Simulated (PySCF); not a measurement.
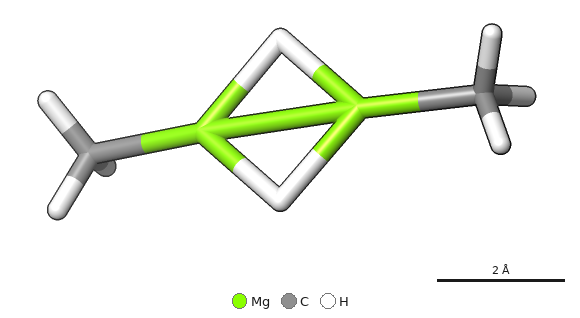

C₂H₈Mg₂, before the relaxation. A stick model, seen at a tilt.

The start comes from GFN1-xTB.

Theory: PBE0-D3(BJ)/def2-SVP geometry optimisation, gas phase (PySCF 2.14.0, density-fitted response routines).

```xyz
12

Mg   -0.0261   -1.3531   -0.3368
C    -0.5149   -3.3254   -0.6992
H     0.5571   -0.3388    1.2150
Mg    0.3329    1.3288    0.2416
C     0.4270    3.3327    0.7218
H    -0.2025    0.3102   -1.3243
H     0.1866   -4.0182   -0.2347
H    -0.5555   -3.5484   -1.7651
H    -1.5041   -3.5206   -0.2779
H     0.4355    3.9620   -0.1675
H    -0.4488    3.6027    1.3155
H     1.3128    3.5681    1.3117
```

Q: What does the optimiser find from here?

A: H9 moves most after the best rigid fit: 0.23 Å. Largest moves by element: H 0.23 Å, Mg 0.16 Å, C 0.07 Å. Among the contacts that change: H3–Mg4 1.944 → 1.891 Å, Mg1–Mg4 2.767 → 2.800 Å, Mg1–C2 2.064 → 2.089 Å, C2–H7 1.090 → 1.103 Å. Bond angles that change, for instance: C2–Mg1–Mg4 173.5° → 179.6°, Mg1–H3–Mg4 90.8° → 95.6°, H3–Mg1–H6 89.2° → 84.4°. After 12 geometry steps the energy has fallen by 8.13 kJ/mol. The largest force component goes from 0.46 to 0.02 eV/Å. The run took roughly 60 core-seconds on a shared host.

Final geometry:

```xyz
12

Mg   -0.1842   -1.3567   -0.2924
C    -0.4791   -3.3803   -0.7200
H     0.3605   -0.2980    1.1728
Mg    0.1927    1.3587    0.2773
C     0.4810    3.3804    0.7186
H    -0.3509    0.3005   -1.1911
H     0.2889   -4.0214   -0.2544
H    -0.4618   -3.5849   -1.8040
H    -1.4551   -3.7356   -0.3449
H     0.5380    4.0071   -0.1872
H    -0.3410    3.7834    1.3360
H     1.4109    3.5469    1.2894
```

The end point in the same view:

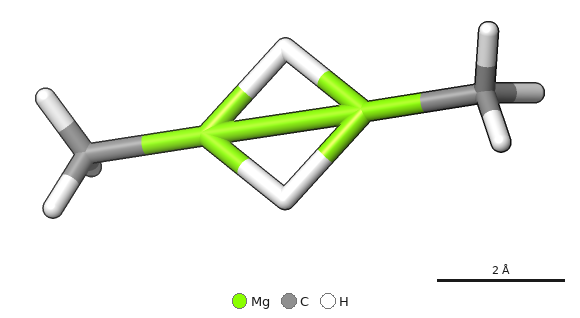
